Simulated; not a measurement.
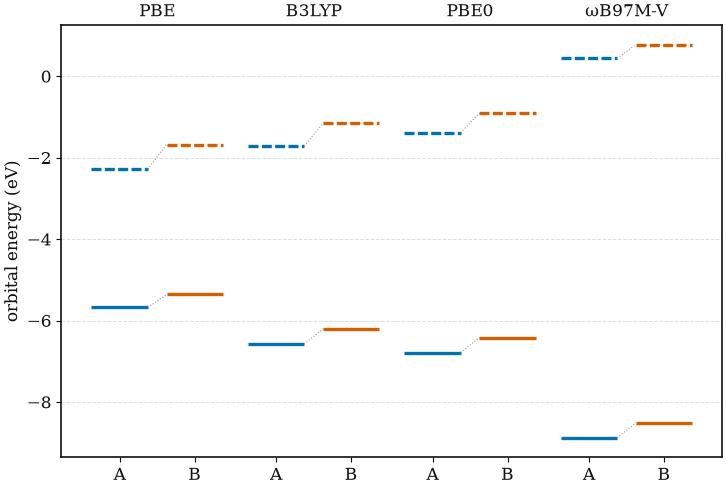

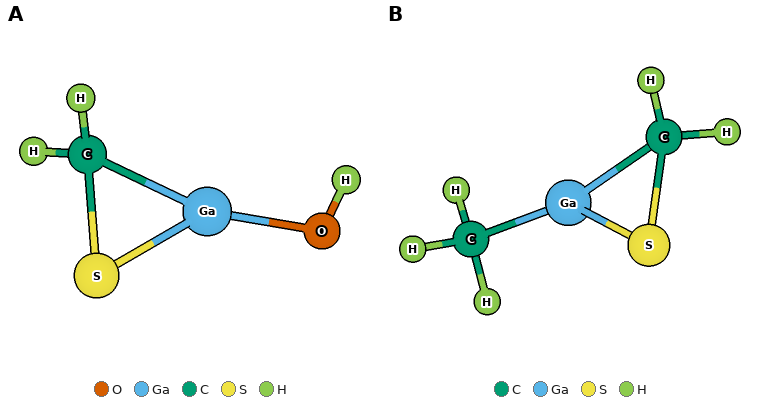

One change: A, CH₃GaOS (SMILES [OH][Ga]1[CH2][S]1), becomes B, C₂H₅GaS (SMILES [CH3][Ga]1[CH2][S]1). OH on Ga is replaced by CH₃. HOMO (solid) and LUMO (dashed) computed in def2-TZVPP at PBE0-D4/def2-TZVP geometries, both minima by their frequencies, gas phase. Empty levels above zero depend strongly on the basis.

What does the change do to HOMO and LUMO?

PBE: the HOMO rises by 0.32 eV, the LUMO rises by 0.61 eV, and the separation goes from 3.40 to 3.68 eV. B3LYP: the HOMO rises by 0.37 eV, the LUMO rises by 0.55 eV, and the separation goes from 4.87 to 5.05 eV. PBE0: the HOMO rises by 0.37 eV, the LUMO rises by 0.48 eV, and the separation goes from 5.40 to 5.52 eV. ωB97M-V: the HOMO rises by 0.37 eV, the LUMO rises by 0.34 eV, and the separation goes from 9.31 to 9.29 eV.

Do the functionals agree on the effect?

They agree on the direction for both levels; the HOMO shift lies between 0.32 and 0.37 eV and the LUMO shift between 0.34 and 0.61 eV, while the separations themselves differ by up to 5.9 eV between functionals.
